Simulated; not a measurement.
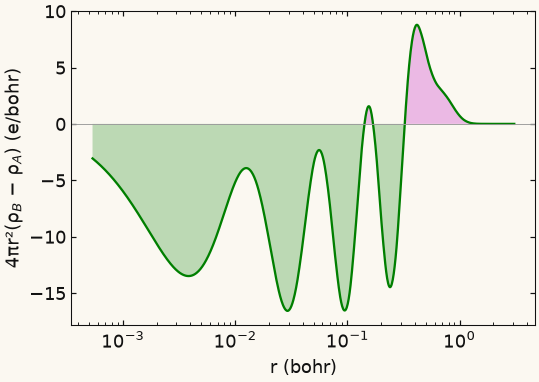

Two nuclei with the same 64 electrons, [Kr] 4d10 4f14 5s2 5p2, were computed: Bk³³⁺; Np²⁹⁺. Theory: scalar-relativistic Kohn-Sham, SCAN, spin-unpolarised, spherical densities, finite nucleus (computed with the in-house radial solver).

The plot shows the radial density of run B less that of run A; on the logarithmic r axis, areas aren't charges.

Q: Which run is A and which is B? Where does the charge move?

Answer: A is Bk³³⁺; B is Np²⁹⁺. B holds 2.7 electrons more than A where the difference is positive (most at r = 0.41 bohr) and 2.7 electrons fewer where it is negative (most at r = 0.029 bohr), with no net change. The larger nuclear charge draws every shell in.

Two timed runs behind this took 0.12 s of wall time each, on one thread (processor not recorded).
